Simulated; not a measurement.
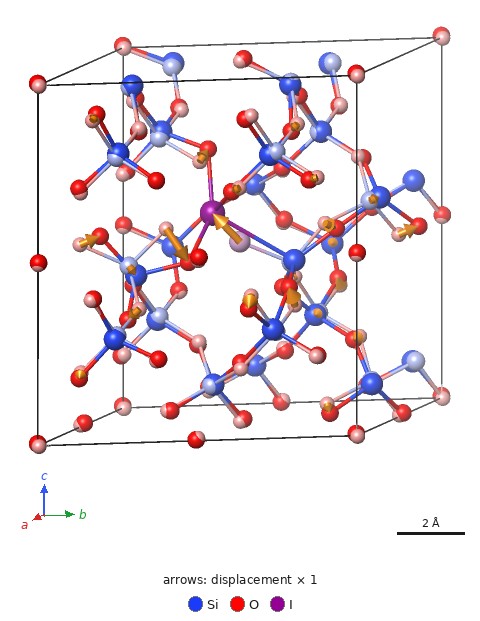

This is a relaxation of a defect cell of composition Si23O47I (cell charge +1). The starting structure is drawn faded, the final one solid; orange arrows show the displacements, at their true length.

A ball-and-stick model of the cell of the calculation, reduced to other axes (origin shifted), seen slightly off an axis. Lengths and directions refer to the drawn axes.

Method: DFT, PBEsol, PAW, plane waves. Settings: plane-wave cutoff 420 eV; k-point mesh 1 × 1 × 1; mesh shifted by (0.25, 0.25, 0.25); collinear spin; atoms relaxed in a fixed cell; force threshold 0.03 eV/Å; at most 80 steps.

Q: Describe the change and its energy.

A: The I atom moves most: 1.23 Å along [0 −1 1]. By element the largest moves are I 1.23 Å, O 1.21 Å, Si 0.35 Å. The cell stays as it was. Among the contacts that change: I–Si 1.677 → 2.859 Å, I–O 2.624 → 3.768 Å, I–O 2.630 → 3.521 Å, I–Si 4.024 → 3.155 Å. New bonds form: I–O (2.64 → 1.99 Å), I–O (2.69 → 2.00 Å), I–O (2.71 → 1.93 Å). Among the angles between lasting bonds that change: Si–O–Si 139.2° → 169.2°, Si–O–Si 143.6° → 159.8°, Si–O–Si 145.7° → 161.9°. Over 17 geometry steps the energy falls by 17.137 eV per cell of the calculation. Largest force component: 44 eV/Å at the start, 0.029 eV/Å at the end. The program noted that the starting moments weren't kept. The run may lie on a higher electronic state than the lowest, so the end point isn't shown to be the ground-state structure. Cost: 7 min on 7 threads of Arm Neoverse-V2, peak memory 3.3 GiB.

Limits of the set-up: the cell is charged, on a uniform background, and energies carry no finite-size correction.
